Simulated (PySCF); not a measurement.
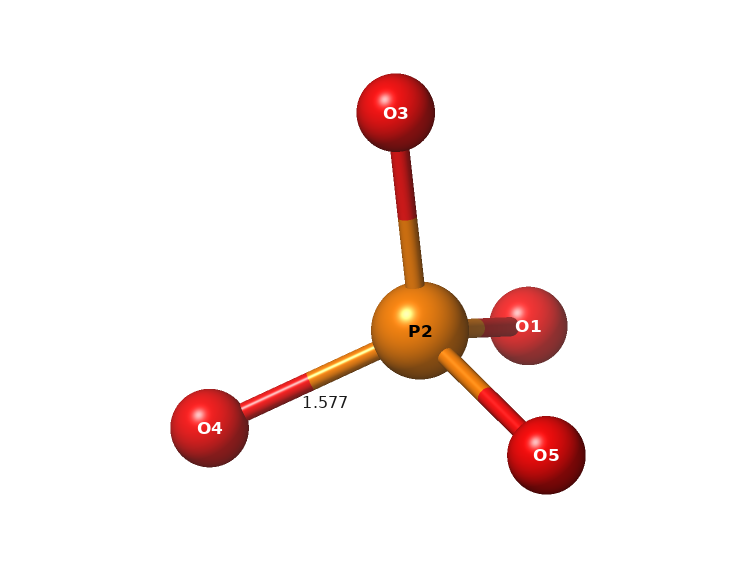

Bond lengths are marked in Å; every bond is drawn as one stick. Charge −3, singlet. The computed structure is the end point of a PBE0-D3(BJ)/def2-TZVP optimisation. No frequency run is at hand to confirm it as a minimum.

### Which of the marked bonds are single, double, triple or aromatic?

P2–O4 delocalised (between two orders). This is one Lewis structure.

### Give the structure as SMILES.

O=P([O-])([O-])[O-]

Run time: the WP04/pcSseg-2 NMR shielding run behind this (5 atoms in its input) needed 19 s of wall time on one thread of Arm Neoverse V1, with a peak memory of 0.74 GiB. The host was shared with other jobs.
